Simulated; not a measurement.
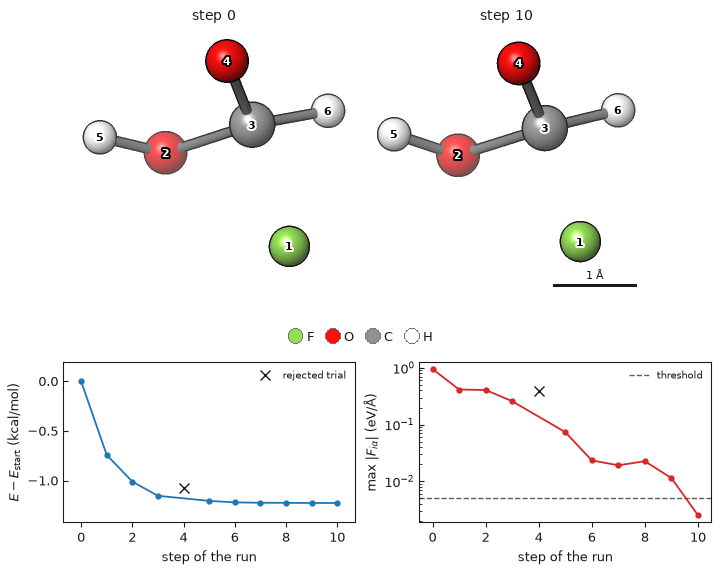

First and last geometry of a relaxation of CH2FO2 (charge −1), with the history of the run. Style: ball-and-stick. Shown at a tilt.

Theory: RKS PBE0-D4/def2-TZVPD. Settings: force threshold 0.005 eV/Å; at most 200 steps.

Did the run converge, and what did it change?

It converged. After 9 accepted moves (10 points after the start) the energy has fallen by 1.22 kcal/mol. The largest force component goes from 0.95 to 0.0025 eV/Å. The line search rejected the trial step at point 4 of the run, counted from 0. The atom that moves furthest after the best rigid fit is F1 (0.063 Å). By element the largest moves are F 0.063 Å, H 0.046 Å, C 0.043 Å, O 0.037 Å. Some distances before and after: F1–C3 1.635 → 1.530 Å, O2–H5 0.978 → 0.965 Å, C3–H6 1.125 → 1.112 Å, O2–C3 1.440 → 1.433 Å.

The PBE0-D4/def2-TZVPD relaxation behind this (6 atoms in its input) took 27 s of wall time on 2 threads (processor not recorded). The program was a development build.
